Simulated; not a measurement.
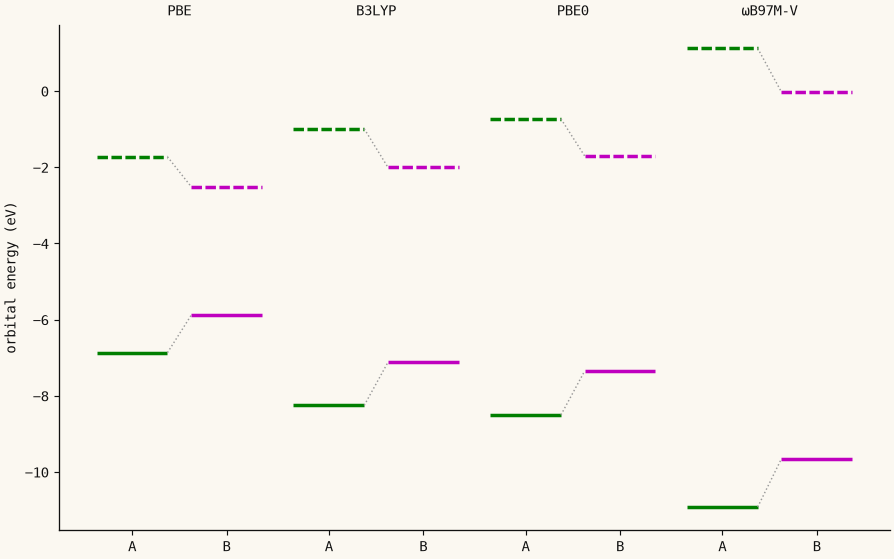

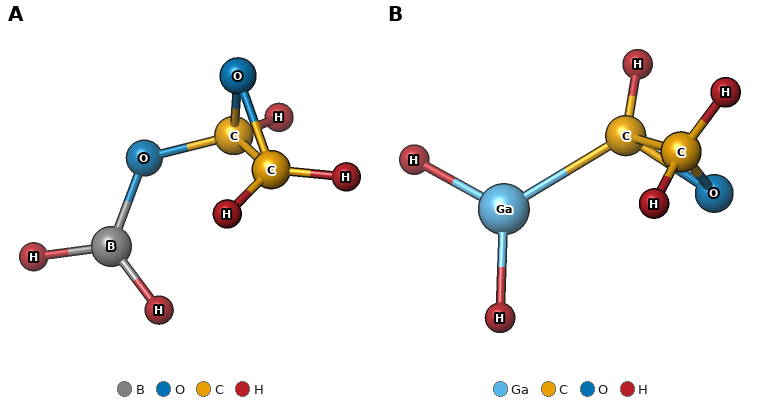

One change: A, C₂H₅BO₂ (SMILES BO[C@@H]1CO1), becomes B, C₂H₅GaO (SMILES [GaH2][C@H]1CO1). BH₂O (bound through O) on C is replaced by GaH₂. HOMO (solid) and LUMO (dashed) computed in def2-TZVPP at PBE0-D4/def2-TZVP geometries, both minima by their frequencies, gas phase. Empty levels above zero depend strongly on the basis.

> What does the change do to HOMO and LUMO?

PBE: the HOMO rises by 0.98 eV, the LUMO falls by 0.78 eV, and the separation goes from 5.14 to 3.38 eV. B3LYP: the HOMO rises by 1.13 eV, the LUMO falls by 1.01 eV, and the separation goes from 7.26 to 5.13 eV. PBE0: the HOMO rises by 1.15 eV, the LUMO falls by 0.97 eV, and the separation goes from 7.77 to 5.65 eV. ωB97M-V: the HOMO rises by 1.26 eV, the LUMO falls by 1.14 eV, and the separation goes from 12.04 to 9.64 eV.

> Do the functionals agree on the effect?

They agree on the direction for both levels; the HOMO shift lies between 0.98 and 1.26 eV and the LUMO shift between −1.14 and −0.78 eV, while the separations themselves differ by up to 6.9 eV between functionals.

Caveats: one conformer of each flexible molecule.
